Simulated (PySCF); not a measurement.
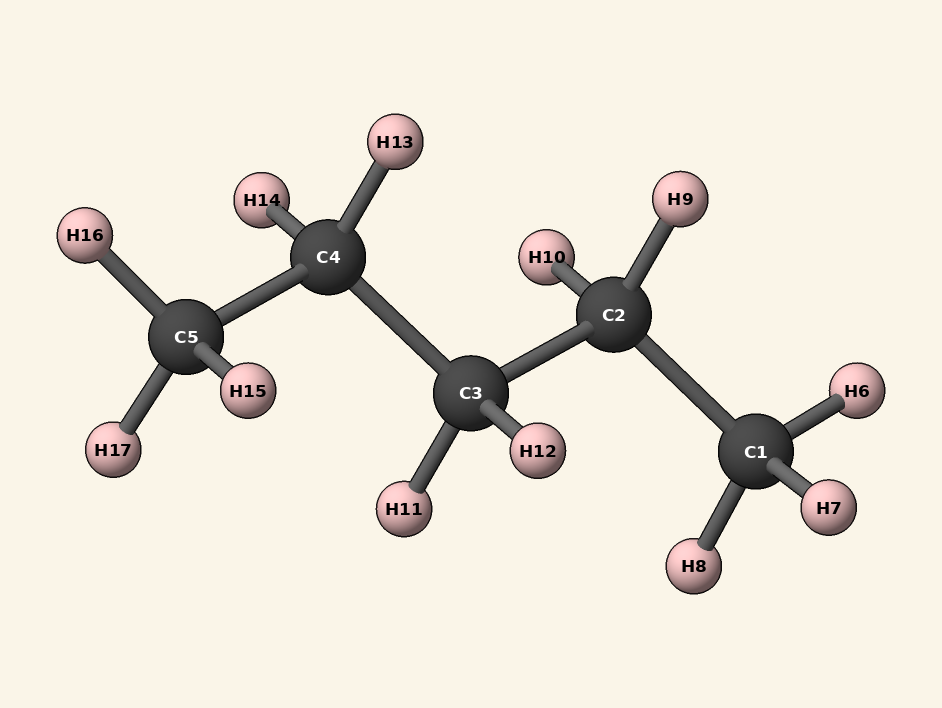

The questions are on isotropic NMR shieldings of the C atoms. Computed geometry: PBE0-D3(BJ)/def2-SVP optimisation. No frequency run is at hand to confirm it as a minimum. Method: GIAO PBE0/pcSseg-1 NMR shielding, non-relativistic, IEF-PCM cyclohexane (PySCF 2.14.0).

Give the isotropic NMR shieldings of the C atoms atom by atom.

```
atom  σ (ppm)
  C1    168.0
  C2    157.4
  C3    146.4
  C4    157.4
  C5    168.0
```

Timing: the PBE0/pcSseg-1 NMR shielding run behind this (17 atoms in its input) needed 33 s on one thread (processor not recorded).
